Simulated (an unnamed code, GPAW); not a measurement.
# Al2S2 under honeycomb GeS, AB in an electric field

Aim: the dipole that a field along the normal induces in Al2S2 under honeycomb GeS, AB.

Program: GPAW 26.7.0 and the unnamed code. Level of theory: unnamed-code plane waves; layer without images along its normal, relaxation of atoms and in-plane cell, with D3(BJ) dispersion, in the first sound run; inputs show where later runs differ. Results are calculated unless marked as measured.

### Step 1. Set-up

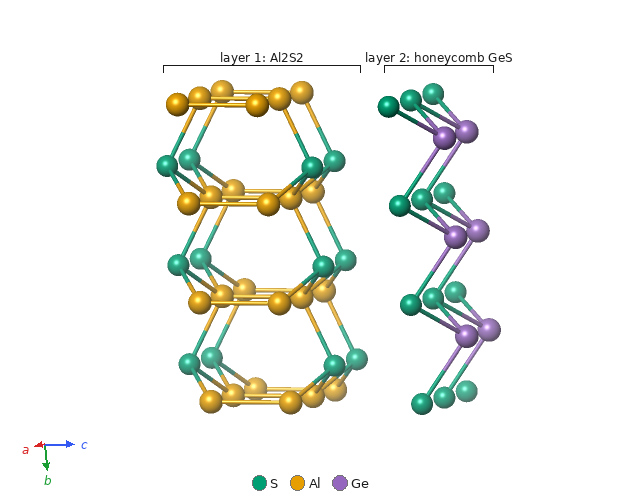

The cell as given, from the side, with the c axis across the page (sulfur teal, aluminium orange, germanium purple). 2×3×1 cells are drawn. Bonds to atoms that aren't drawn are left out. Some periodic images of atoms are drawn too.

The cell holds 6 atoms: 3 S, 2 Al and 1 Ge. Cell: a = 3.531 Å, b = 3.531 Å, c = 24.770 Å, α = 90.0°, β = 90.0°, γ = 120.0°. Regions: layer 1: Al2S2, 4 atoms (2 S and 2 Al); layer 2: honeycomb GeS, 2 atoms (1 S and 1 Ge). Vacuum lies along c.

Coordinates:

```cif
data_structure
_symmetry_space_group_name_H-M 'P 1'
_symmetry_Int_Tables_number 1
_cell_length_a 3.5312
_cell_length_b 3.5312
_cell_length_c 24.7701
_cell_angle_alpha 90.000
_cell_angle_beta 90.000
_cell_angle_gamma 120.000
_cell_volume 267.49
loop_
_atom_site_label
_atom_site_type_symbol
_atom_site_fract_x
_atom_site_fract_y
_atom_site_fract_z
_atom_site_occupancy
S1 S 0.33333 0.66667 0.32297 1
Al2 Al 0.00000 0.00000 0.36314 1
Al3 Al 0.00000 0.00000 0.46084 1
S4 S 0.33333 0.66667 0.50101 1
S5 S 0.00000 0.00000 0.62212 1
Ge6 Ge 0.66667 0.33333 0.67703 1
```

### Step 2. Relaxation

Forces are removed first; all later runs use this geometry.

Contents of input.yaml:

```yaml
crystal:
  lattice:
    - [3.5312, 0.0, 0.0]
    - [-1.7656, 3.0581089058, 0.0]
    - [0.0, 0.0, 24.7700613851]
  atoms:
    - { symbol: S, position: [0.3333333333, 0.6666666667, 0.3229705359] }
    - { symbol: Al, position: [0.0, 0.0, 0.3631412354] }
    - { symbol: Al, position: [0.0, 0.0, 0.4608398225] }
    - { symbol: S, position: [0.3333333333, 0.6666666667, 0.501010522] }
    - { symbol: S, position: [0.0, 0.0, 0.622124473] }
    - { symbol: Ge, position: [0.6666666667, 0.3333333333, 0.6770294641] }
  periodic: [true, true, false]
kpoints:
  mp_grid: { grid: [9, 9, 1] }
hamiltonian:
  xc: pbe
  dispersion: d3bj
scf:
  occupations: { method: fermi_dirac, width: 0.05 }
relax:
  f_tol: 0.01
  max_steps: 90
  cell: {}
```

On the command line:

```
> dft run input.yaml --threads 4 --pin off --max-ram 8192MiB --backend cpu --events-out ev --progress --plain --runs-dir out
```

Numbers of over 12 decimals in the logs are rounded to 6 here.

What it wrote:

```text
Warning: crystal.periodic: the lattice vector that does not repeat stood 0.000° off the slab's normal, 24.770 Å along it as the deck builds it. The run solves the slab on a vector along the normal, 41.340 Å long, with every atom where it was (on the deck's vector they left 16.00 Å outside them, and the widest stretch free of ions among them is 3.00 Å). A fractional position that the run reports is one of the run's ce [...]
crystal.periodic: the lattice vector that does not repeat stood 0.000° off the slab's normal, 24.770 Å along it as the deck builds it. The run solves the slab on a vector along the normal, 41.340 Å long, with every atom where it was (on the deck's vector they left 16.00 Å outside them, and the widest stretch free of ions among them is 3.00 Å). A fractional position that the run reports is one of the run's cell, which [...]
Engine: dft, x86_64-unknown-linux-gnu
Pseudopotentials: kind: paw
Pseudopotential: S, paw, valence charge 6, recommended cutoff 420 eV (normal), S.paw
Pseudopotential: Al, paw, valence charge 3, recommended cutoff 420 eV (normal), Al.paw
Pseudopotential: Ge, paw, valence charge 14, recommended cutoff 420 eV (normal), Ge.paw
Functional definition: PBE
  parameter kappa = 0.804
  parameter beta = 0.066725
  exchange = pbe_x(kappa = kappa, mu = beta*pi^2/3)
  correlation = pbe_c(beta = beta)
Crystal: 6 atoms, lattice volume = 446.423 Å³
Basis set: ecut = 420 eV, 8641 PW (Γ), exchange–correlation on 48×48×576 points (8 copies of the dense FFT grid, shifted against one another)
Bands: 25, of which v1, the nominal top of the filled ones, is band 19 counted from 1 (18 counted from 0)
Symmetry: 6 space group operations
Space group: P3m1 (ITA 156), of the structure as read, at distance tolerance 7.6e-5 Å
k-points: 12 of 81 (time reversal used)
Non-local potential: S, projectors of the file, l = 0: 2, l = 1: 2, l = 2: 2
Non-local potential: Al, projectors of the file, l = 0: 2, l = 1: 2, l = 2: 1
Non-local potential: Ge, projectors of the file, l = 0: 2, l = 1: 2, l = 2: 3, l = 3: 1
PAW form: soft (Blöchl's): semilocal exchange-correlation on the pseudo side does not see the compensation charge
PAW one-centre angular grid: S, 110 points (default); XC on 64 Gauss nodes
PAW one-centre angular grid: Al, 110 points (default); XC on 64 Gauss nodes
PAW one-centre angular grid: Ge, 590 points (default); XC on 64 Gauss nodes
Initial density: superposition of atomic densities (neutral atoms: chi_scale 0, normalization atom), corrected by the library's trained network
Initial wavefunctions: pseudopotential atomic-orbital guess
Functional: x = pbe(κ = 0.804, μ = 0.219515), c = pbe(β = 0.066725)
SCF iter   1: F=—  HF=-8081.314061 eV  |F-HF|=—  |Δ(HF+E_count)|=         —  Δρ=1.55e-3  dr2=4.81e-2  ethr=1.77e-3  ⟨swp⟩=13.2  Hψ=2387  notcnv=0
preconditioner: auto → Resta (q_TF=auto, 1.810 Å⁻¹)  ε∞=2.0  [insulator: Δε(μ)=1.561 eV  Ē_g=9.268 eV  σ=0.050 eV  W_gap=1.00  n_scr=22 (ndim 8)  ℏωp=9.3 eV  f_vac=0.688  D(μ)=0.00/eV (n_scr^D=0)  ε∞_Penn≈2.0  vacuum switching on, ρ_ref=6.2e-3 e/Å³]
SCF iter   2: F=—  HF=-8081.304671 eV  |F-HF|=—  |Δ(HF+E_count)|=   9.39e-3  Δρ=7.61e-4  dr2=9.47e-3  ethr=1.27e-4  ⟨swp⟩=4.4  Hψ=729  notcnv=0  defer=14
SCF iter   3: F=—  HF=-8081.303974 eV  |F-HF|=—  |Δ(HF+E_count)|=   6.96e-4  Δρ=4.15e-4  dr2=2.62e-3  ethr=2.49e-5  ⟨swp⟩=2.4  Hψ=463  notcnv=0  defer=14
SCF iter   4: F=—  HF=-8081.304004 eV  |F-HF|=—  |Δ(HF+E_count)|=   2.94e-5  Δρ=2.11e-4  dr2=4.26e-4  ethr=6.89e-6  ⟨swp⟩=2.1  Hψ=377  notcnv=0  defer=14
SCF iter   5: F=—  HF=-8081.304161 eV  |F-HF|=—  |Δ(HF+E_count)|=   1.58e-4  Δρ=9.91e-5  dr2=5.51e-5  ethr=1.12e-6  ⟨swp⟩=2.8  Hψ=527  notcnv=0  defer=14
SCF iter   6: F=—  HF=-8081.304149 eV  |F-HF|=—  |Δ(HF+E_count)|=   1.28e-5  Δρ=3.83e-5  dr2=2.46e-5  ethr=1.45e-7  ⟨swp⟩=2.8  Hψ=506  notcnv=0  defer=14
SCF iter   7: F=—  HF=-8081.304153 eV  |F-HF|=—  |Δ(HF+E_count)|=   4.19e-6  Δρ=1.25e-5  dr2=6.73e-7  ethr=6.48e-8  ⟨swp⟩=2.6  Hψ=405  notcnv=0  defer=14
SCF iter   8: F=-8081.304154 eV  HF=-8081.304154 eV  |F-HF|=2.15e-7  |Δ(HF+E_count)|=   1.00e-6  Δρ=4.26e-6  dr2=6.26e-8  ethr=2.63e-10  ⟨swp⟩=4.5  Hψ=1619  notcnv=0
SCF 1 converged in 8 iterations: F = -8081.304154 eV  dr2 = 6.26e-8
  greatest PAW one-centre occupation: 0.998 electrons in one spin orbital (limit 2), on the Ge atom at site 5 (counted from 0), in its partial waves of l = 2
relax step   1: F+E_penalty+E_count = -8081.30415403 eV  Δ(F+E_penalty+E_count) = +0.000e0 eV  max|allowed force component| = 8.701e-1 eV/Å  Δτ_max = 0.0000 Å  P = +1.968 N/m  Ω = 446.423 Å³  fix = [c, alpha, beta]  reactions: c +0.000 N/m  (8 SCF iters, dr2 threshold 1.00e-7 eV, accepted)
Crystal: 6 atoms, lattice volume = 442.793 Å³
Basis set: ecut = 420 eV, 8593 PW (Γ), exchange–correlation on 48×48×576 points (8 copies of the dense FFT grid, shifted against one another)
Initial density: handed on by an earlier stage of this run
Initial wavefunctions: those handed on with the density
iter 1 solved again at ethr=4.17e-4 eV; its pass at ethr=3.10e-3 eV (dr2=1.59e-1 eV) is discarded
SCF iter   1: F=—  HF=-8081.494604 eV  |F-HF|=—  |Δ(HF+E_count)|=         —  Δρ=4.52e-3  dr2=1.56e-1  ethr=4.17e-4  ⟨swp⟩=2.0  Hψ=2432  notcnv=0
preconditioner: auto → Resta (q_TF=auto, 1.812 Å⁻¹)  ε∞=2.0  [insulator: Δε(μ)=1.792 eV  Ē_g=9.212 eV  σ=0.050 eV  W_gap=1.00  n_scr=22 (ndim 8)  ℏωp=9.3 eV  f_vac=0.680  D(μ)=0.00/eV (n_scr^D=0)  ε∞_Penn≈2.0  vacuum switching on, ρ_ref=6.2e-3 e/Å³]
SCF iter   2: F=—  HF=-8081.472310 eV  |F-HF|=—  |Δ(HF+E_count)|=   2.23e-2  Δρ=2.05e-3  dr2=3.14e-2  ethr=4.12e-4  ⟨swp⟩=3.8  Hψ=642  notcnv=0  defer=2
SCF iter   3: F=—  HF=-8081.468867 eV  |F-HF|=—  |Δ(HF+E_count)|=   3.44e-3  Δρ=1.30e-3  dr2=7.90e-3  ethr=8.26e-5  ⟨swp⟩=2.3  Hψ=558  notcnv=0  defer=11
SCF iter   4: F=—  HF=-8081.470326 eV  |F-HF|=—  |Δ(HF+E_count)|=   1.46e-3  Δρ=7.54e-4  dr2=1.11e-2  ethr=2.08e-5  ⟨swp⟩=2.2  Hψ=510  notcnv=0  defer=11
SCF iter   5: F=—  HF=-8081.468919 eV  |F-HF|=—  |Δ(HF+E_count)|=   1.41e-3  Δρ=2.02e-4  dr2=3.53e-4  ethr=2.08e-5  ⟨swp⟩=2.0  Hψ=346  notcnv=0  defer=11
SCF iter   6: F=—  HF=-8081.468858 eV  |F-HF|=—  |Δ(HF+E_count)|=   6.12e-5  Δρ=8.19e-5  dr2=2.61e-4  ethr=9.28e-7  ⟨swp⟩=3.2  Hψ=544  notcnv=0  defer=10
SCF iter   7: F=—  HF=-8081.468827 eV  |F-HF|=—  |Δ(HF+E_count)|=   3.06e-5  Δρ=3.27e-5  dr2=9.79e-6  ethr=6.87e-7  ⟨swp⟩=2.2  Hψ=364  notcnv=0  defer=10
SCF iter   8: F=-8081.468825 eV  HF=-8081.468825 eV  |F-HF|=7.51e-10  |Δ(HF+E_count)|=   2.18e-6  Δρ=7.45e-6  dr2=3.59e-7  ethr=1.58e-9  ⟨swp⟩=5.4  Hψ=1679  notcnv=0
[...]
SCF iter   2: F=—  HF=-8081.472323 eV  |F-HF|=—  |Δ(HF+E_count)|=   4.68e-3  Δρ=2.67e-3  dr2=2.58e-2  ethr=2.33e-4  ⟨swp⟩=3.5  Hψ=520  notcnv=0
SCF iter   3: F=—  HF=-8081.473795 eV  |F-HF|=—  |Δ(HF+E_count)|=   1.47e-3  Δρ=1.42e-3  dr2=1.65e-2  ethr=6.80e-5  ⟨swp⟩=3.9  Hψ=549  notcnv=0  defer=1
SCF iter   4: F=—  HF=-8081.472585 eV  |F-HF|=—  |Δ(HF+E_count)|=   1.21e-3  Δρ=1.86e-4  dr2=4.75e-4  ethr=4.33e-5  ⟨swp⟩=2.1  Hψ=475  notcnv=0  defer=6
SCF iter   5: F=—  HF=-8081.472398 eV  |F-HF|=—  |Δ(HF+E_count)|=   1.87e-4  Δρ=1.02e-4  dr2=1.28e-4  ethr=1.25e-6  ⟨swp⟩=3.5  Hψ=645  notcnv=0  defer=7
SCF iter   6: F=—  HF=-8081.472390 eV  |F-HF|=—  |Δ(HF+E_count)|=   7.71e-6  Δρ=4.49e-5  dr2=2.95e-5  ethr=3.38e-7  ⟨swp⟩=2.2  Hψ=425  notcnv=0  defer=7
SCF iter   7: F=—  HF=-8081.472391 eV  |F-HF|=—  |Δ(HF+E_count)|=   1.28e-6  Δρ=2.54e-5  dr2=9.17e-6  ethr=7.75e-8  ⟨swp⟩=2.7  Hψ=492  notcnv=0  defer=7
SCF iter   8: F=—  HF=-8081.472391 eV  |F-HF|=—  |Δ(HF+E_count)|=   6.04e-7  Δρ=9.08e-6  dr2=6.38e-7  ethr=2.41e-8  ⟨swp⟩=2.7  Hψ=465  notcnv=0  defer=7
SCF iter   9: F=-8081.472391 eV  HF=-8081.472391 eV  |F-HF|=1.10e-8  |Δ(HF+E_count)|=   2.78e-7  Δρ=2.41e-6  dr2=5.08e-8  ethr=1.58e-9  ⟨swp⟩=5.8  Hψ=1199  notcnv=0
SCF 3 converged in 9 iterations: F = -8081.472391 eV  dr2 = 5.08e-8
relax step   3: F+E_penalty+E_count = -8081.47239080 eV  Δ(F+E_penalty+E_count) = -3.566e-3 eV  max|allowed force component| = 7.151e-2 eV/Å  Δτ_max = 0.1947 Å  P = +0.080 N/m  Ω = 443.767 Å³  energy of the carried Pulay correction = +1.008e-4 eV  fix = [c, alpha, beta]  reactions: c +0.000 N/m  (9 SCF iters, dr2 threshold 6.00e-7 eV, accepted)
[...]
relax step   4: F+E_penalty+E_count = -8081.47398172 eV  Δ(F+E_penalty+E_count) = -1.591e-3 eV  max|allowed force component| = 1.514e-1 eV/Å  Δτ_max = 0.0672 Å  P = -0.123 N/m  Ω = 443.488 Å³  energy of the carried Pulay correction = +1.114e-4 eV  fix = [c, alpha, beta]  reactions: c -0.000 N/m  (7 SCF iters, dr2 threshold 3.20e-7 eV, accepted)
[...]
relax step   5: F+E_penalty+E_count = -8081.47526698 eV  Δ(F+E_penalty+E_count) = -1.285e-3 eV  max|allowed force component| = 2.221e-2 eV/Å  Δτ_max = 0.0329 Å  P = -0.006 N/m  Ω = 443.863 Å³  energy of the carried Pulay correction = +9.714e-5 eV  fix = [c, alpha, beta]  reactions: c -0.000 N/m  (7 SCF iters, dr2 threshold 6.00e-7 eV, accepted)
[...]
relax step   6: F+E_penalty+E_count = -8081.47529662 eV  Δ(F+E_penalty+E_count) = -2.964e-5 eV  max|allowed force component| = 4.955e-4 eV/Å  Δτ_max = 0.0069 Å  P = +0.003 N/m  Ω = 443.931 Å³  energy of the carried Pulay correction = +9.456e-5 eV  fix = [c, alpha, beta]  reactions: c +0.000 N/m  (6 SCF iters, dr2 threshold 3.08e-8 eV, accepted)
Initial wavefunctions: pseudopotential atomic-orbital guess (no wavefunctions were taken with the density)
iter 1 solved again at ethr=8.19e-7 eV; its pass at ethr=3.10e-3 eV (dr2=3.11e-4 eV) is discarded
SCF iter   1: F=—  HF=-8081.475140 eV  |F-HF|=—  |Δ(HF+E_count)|=         —  Δρ=3.50e-6  dr2=4.59e-8  ethr=8.19e-7  ⟨swp⟩=4.4  Hψ=3341  notcnv=0
eigensolver tolerance schedule: the retry pair's looser diagonalisation over-reported the residual by 6790.09 of it (diagonalisation noise at an unbounded share of the residual, at the tolerance the schedule requests for it); recorded, not acted on — ethr = c·dr2/N_el stays at c = 1.0e-1
preconditioner: auto → Resta (q_TF=auto, 1.811 Å⁻¹)  ε∞=2.0  [insulator: Δε(μ)=1.894 eV  Ē_g=9.137 eV  σ=0.050 eV  W_gap=1.00  n_scr=22 (ndim 8)  ℏωp=9.3 eV  f_vac=0.677  D(μ)=0.00/eV (n_scr^D=0)  ε∞_Penn≈2.0  vacuum switching on, ρ_ref=6.1e-3 e/Å³]
SCF iter   2: F=—  HF=-8081.475204 eV  |F-HF|=—  |Δ(HF+E_count)|=   6.39e-5  Δρ=1.89e-6  dr2=3.02e-8  ethr=1.21e-10  ⟨swp⟩=5.3  Hψ=1080  notcnv=0
SCF iter   3: F=—  HF=-8081.475204 eV  |F-HF|=—  |Δ(HF+E_count)|=   1.34e-9  Δρ=1.13e-6  dr2=6.38e-9  ethr=7.96e-11  ⟨swp⟩=2.2  Hψ=364  notcnv=0
SCF iter   4: F=—  HF=-8081.475204 eV  |F-HF|=—  |Δ(HF+E_count)|=   3.60e-9  Δρ=6.82e-7  dr2=2.99e-9  ethr=1.68e-11  ⟨swp⟩=3.2  Hψ=571  notcnv=0
SCF iter   5: F=—  HF=-8081.475204 eV  |F-HF|=—  |Δ(HF+E_count)|=   2.25e-9  Δρ=2.17e-7  dr2=9.05e-10  ethr=7.87e-12  ⟨swp⟩=2.6  Hψ=520  notcnv=0
SCF iter   6: F=—  HF=-8081.475204 eV  |F-HF|=—  |Δ(HF+E_count)|=  1.63e-10  Δρ=7.26e-8  dr2=5.68e-11  ethr=2.38e-12  ⟨swp⟩=2.8  Hψ=456  notcnv=0
SCF iter   7: F=—  HF=-8081.475204 eV  |F-HF|=—  |Δ(HF+E_count)|=  1.09e-11  Δρ=4.43e-8  dr2=1.77e-11  ethr=1.00e-12  ⟨swp⟩=8.4  Hψ=1666  notcnv=0
SCF iter   8: F=-8081.475204 eV  HF=-8081.475204 eV  |F-HF|=3.64e-11  |Δ(HF+E_count)|=  4.82e-11  Δρ=1.66e-8  dr2=1.78e-12  ethr=1.00e-12  ⟨swp⟩=7.1  Hψ=1328  notcnv=0
SCF 7 converged in 8 iterations: F = -8081.475204 eV  dr2 = 1.78e-12
relax step   7: F+E_penalty+E_count = -8081.47520362 eV  Δ(F+E_penalty+E_count) = +9.299e-5 eV  max|allowed force component| = 5.229e-4 eV/Å  Δτ_max = 0.0000 Å  P = +0.002 N/m  Ω = 443.931 Å³  fix = [c, alpha, beta]  reactions: c +0.000 N/m  stress off target by 1.74e-3 N/m on what of the cell is left free  SCF on the basis re-selected at this cell (its energy is not comparable with the rows above)  (8 SCF iters)
basis re-selected at this cell: Δ(F+E_penalty+E_count) = +9.299e-5 eV, ΔP = -0.002 N/m vs the last step (what re-selecting the basis moved, of the pressure what is left beyond the Pulay correction that the steps carried, after the strain that the cell walked since its last selection, with what the two solves' SCF thresholds leave and, on support functions, any second-order correction that the steps lacked; it is no m [...]
SCF converged after 8 iterations
Free energy (F): -8081.475204 eV
Harris-Foulkes:  -8081.475204 eV  (|F-HF|=3.64e-11)
Internal energy: -8081.475204 eV  (E = F + TS)
E sigma→0 (E₀):  -8081.475204 eV
Fermi energy:    -4.759806 eV
--- Per-component energies (eV) ---
  E_band       = -601.339640
  E_kinetic    = 476.045763
  E_local      = -79821.275863  (includes V_loc(G=0)·N_el)
  E_nonlocal   = 521.638086
  E_hartree    = 39466.754763
  E_xc         = -445.618568
  E_vxc        = -383.446901  (∫ρ·V_xc dr)
  E_paw        = -4751.683024  (= ΣΔE_a)
  E_vpaw       = -327.810708  (= ΣTr[D̂ρ^β])
  E_aug_tail   = 0.000305  (compensation charges beyond the density's cutoff)
  E_ewald      = 36474.079099
  E_disp       = -1.415764  (pairwise vdW)
  E_smearing   = -0.000000  (= −TS)
  E_closure    = -0.000000  (closes the sum)
  Σ components = -8081.475204   (vs F -8081.475204, Δ=0.00e0)
--- Forces (eV/Å), atoms counted from 1 ---
  atom   1  S     -0.00000000    -0.00000000    -0.00033109
  atom   2  Al     0.00000000     0.00000000     0.00052312
  atom   3  Al     0.00000000     0.00000000    -0.00002985
  atom   4  S     -0.00000000    -0.00000000    -0.00023834
  atom   5  S     -0.00000000    -0.00000000     0.00004808
  atom   6  Ge     0.00000000     0.00000000     0.00002928
  max |Σ_I F_I| component: 1.19e-6 eV/Å
--- 2D stress c σ (N/m, compression-positive) ---
        0.001737       0.000000      -0.000000
        0.000000       0.001737       0.000000
       -0.000000       0.000000       0.000000
  P = ½ c Tr σ = 0.0017 N/m
--- Relaxed structure (6 steps of the walk, 6 accepted, 1 SCFs on fresh bases) ---
  F+E_penalty+E_count = -8081.47520362 eV   max|allowed force component| = 5.229e-4 eV/Å   (the final SCF, on the basis selected at the relaxed cell)
  cell:  # Å, volume = 443.9313 Å³
    - [3.521329, -7.305638240613244e-19, 0]
    - [-1.760665, 3.049561, 0]
    - [0, 0, 41.340123]
  atoms:
    - { symbol: S, position: [0.333333, 0.666667, 0.187169] }
    - { symbol: Al, position: [-8.635067969261896e-17, 2.004569350008668e-17, 0.213491] }
    - { symbol: Al, position: [-8.635067969261896e-17, 2.0045693500086683e-17, 0.275841] }
    - { symbol: S, position: [0.333333, 0.666667, 0.302082] }
    - { symbol: S, position: [-8.635067969261894e-17, 2.00456935000867e-17, 0.377390] }
    - { symbol: Ge, position: [0.666667, 0.333333, 0.409872] }
```

Elapsed: 14 s, on 4 threads of Intel Xeon 6975P-C (Granite Rapids), shared host; peak memory 0.75 GiB; 47 s of CPU time.

Relaxation path:

```csv
step,energy less that of the first step (eV),largest force component (eV/Å),volume (Å³)
1,0.0000,0.8701,446.42
2,-0.1647,0.1331,442.79
3,-0.1682,0.0715,443.77
4,-0.1698,0.1514,443.49
5,-0.1711,0.0222,443.86
6,-0.1711,0.0005,443.93
7*,-0.1710,0.0005,443.93
```

Relaxation steps marked * repeat the geometry before them on a plane-wave basis chosen anew for their cell, so energy and pressure can jump there.

Forces are held to the 6 operations that the run works with; a distortion that breaks them can't arise in this run.

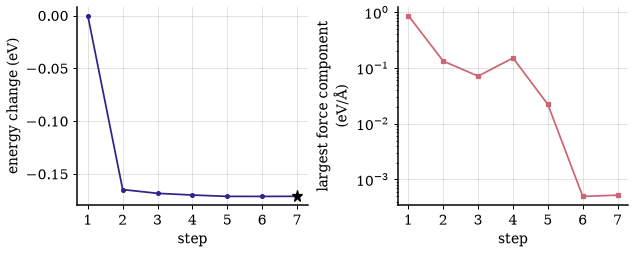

Energy and largest force along the relaxation. Stars mark steps on a basis chosen anew.

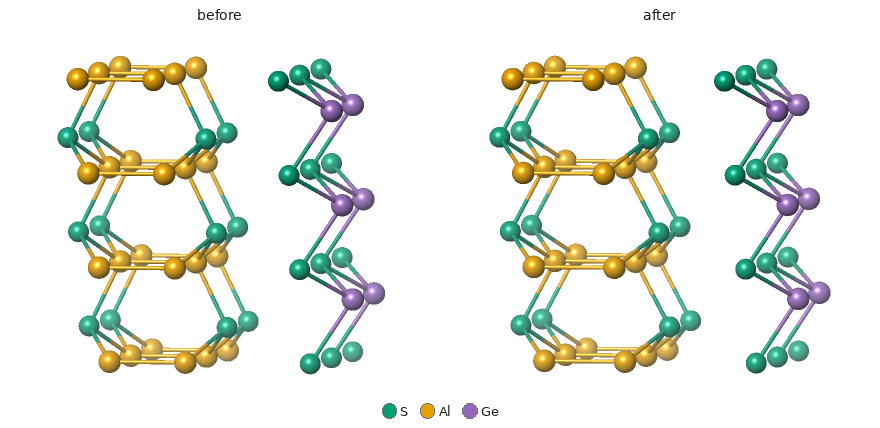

Before and after, at one scale. Bonds to atoms that aren't drawn are left out.

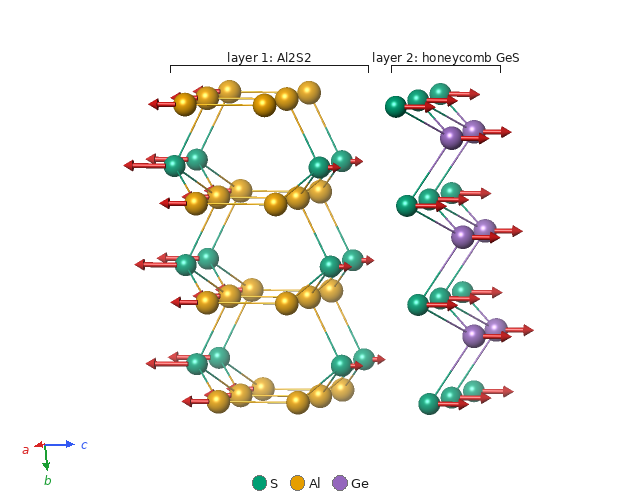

Displacements in the relaxation, exaggerated, measured against the changing cell; the longest in the cell stands for 0.26 Å. Bonds to atoms that aren't drawn are left out. 2×3×1 cells are drawn. Some periodic images of atoms are drawn too.

```csv
cell as run,before,after,change
a (Å),3.531,3.521,-0.3 %
b (Å),3.531,3.521,-0.3 %
```

The atoms that moved most (Å, along periodic axes as changes of fractional coordinates times the final cell, across vacuum about the mean position):

```csv
atom,dx,dy,dz,length
S1,0.000,0.000,-0.262,0.262
S5,0.000,0.000,0.191,0.191
Ge6,0.000,0.000,0.174,0.174
Al2,0.000,0.000,-0.169,0.169
S4,0.000,0.000,0.078,0.078
Al3,0.000,0.000,-0.012,0.012
```

Final coordinates:

```xyz
6
Lattice="3.5213 0.0000 0.0000 -1.7607 3.0496 0.0000 0.0000 0.0000 41.3401" Properties=species:S:1:pos:R:3
S     0.0000    2.0330    7.7376
Al    0.0000    0.0000    8.8257
Al    0.0000    0.0000   11.4033
S     0.0000    2.0330   12.4881
S     0.0000    0.0000   15.6014
Ge    1.7607    1.0165   16.9442
```

Numbers from this step:

```yaml
free_energy: -8081.4752 eV
gap_by_band_count: 1.894 eV
symmetry_operations: 6
```

The relaxation lowered the energy of the cell by 0.171 eV.

(Part 1 of 3 ends here.)

[Logs are printed without paths, hosts, clocks, repeated set-up lines and the standing remarks that a program may print on its own settings, such as how far it seeks lower states.]

[Hosts, paths, dates, database ids (printed as entryN), source tags and the programs' standing remarks are cut or masked in the printed files.]
